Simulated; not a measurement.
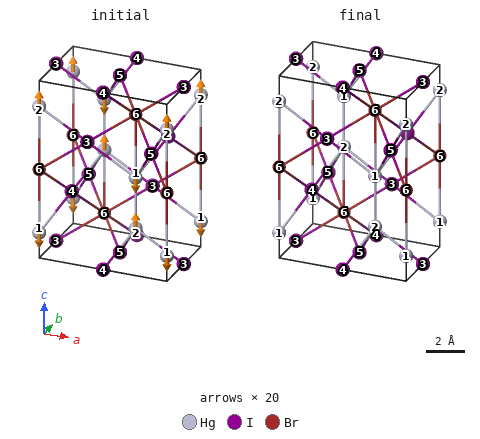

The structure of crystalline Hg₂I₃Br (built on the Hf2Al3Cu-166 type type) before (left) and after (right) a relaxation, at one scale. The orange arrows give the displacements (the part carried along by the change of the cell is left out), 20 times their true length.

Style: ball-and-stick. Shown: the conventional cell (3 times the calculation's cell), slightly off an axis. Lengths and directions refer to the drawn axes.

These are results of an electronic-structure code, DFT, r2SCAN+rVV10, plane waves, PAW, not measurements.

Input
```yaml
crystal:
  lattice:
    - [4.5021752849, 2.5993321127, 3.1860631104]
    - [-4.5021752849, 2.5993321127, 3.1860631104]
    - [0.0, -5.1986642253, 3.1860631104]
  atoms:
    - { symbol: Hg, position: [0.1433253573, 0.1433253573, 0.1433253573] }
    - { symbol: Hg, position: [0.8566746427, 0.8566746427, 0.8566746427] }
    - { symbol: I, position: [0.0, 0.5, 0.5] }
    - { symbol: I, position: [0.5, 0.5, 0.0] }
    - { symbol: I, position: [0.5, 0.0, 0.5] }
    - { symbol: Br, position: [0.5, 0.5, 0.5] }
kpoints:
  mp_grid: { grid: [4, 4, 4] }
hamiltonian:
  xc: r2scan
  dispersion: rvv10
scf:
  occupations: { method: fermi_dirac, width: 0.03 }
relax:
  f_tol: 0.01
  cell: {}
  max_steps: 120
```

Run as
```bash
dft run input.yaml --threads 2 --pin off --max-ram 2211MiB --backend cpu --events-out ev --progress --plain --runs-dir out
```

### Describe what moved and what it gained.

The energy falls by 2.9 meV per atom in 4 accepted moves (5 points after the start). Largest force component: 0.18 eV/Å at the start, 0.0044 eV/Å at the end. Pressure: 0.60 GPa at the start and 0.00 GPa at the end. At 1 point the geometry stayed and the basis and grid were re-selected for the new cell (energy shift of 0.1 meV per atom at most each time). The largest moves relative to the cell, 0.043 Å, are those of Hg1 and Hg2. Hg2 goes along +c. Br and I stay in place. The volume changes by +1.6 %, with a = b 9.004 → 8.950 Å (−0.6 %), c 9.558 → 9.826 Å (+2.8 %). Near-neighbour distances that change, for instance: Hg1–Br6 3.409 → 3.548 Å, Hg1–I3 3.171 → 3.213 Å, I3–Br6 3.049 → 3.059 Å, Hg1–Hg2 2.740 → 2.730 Å. Bond angles that change, for instance: Hg1–I5–Br6 113.6° → 111.2°, Hg1–I5–Br6 66.4° → 68.8°, I3–Hg2–I4 90.5° → 88.3°. The space group stays R-3m (No. 166). Cost: 100 s on 2 threads of AMD EPYC 7R43 64-Core Processor (Zen 3) (shared host), peak memory 1.3 GiB.
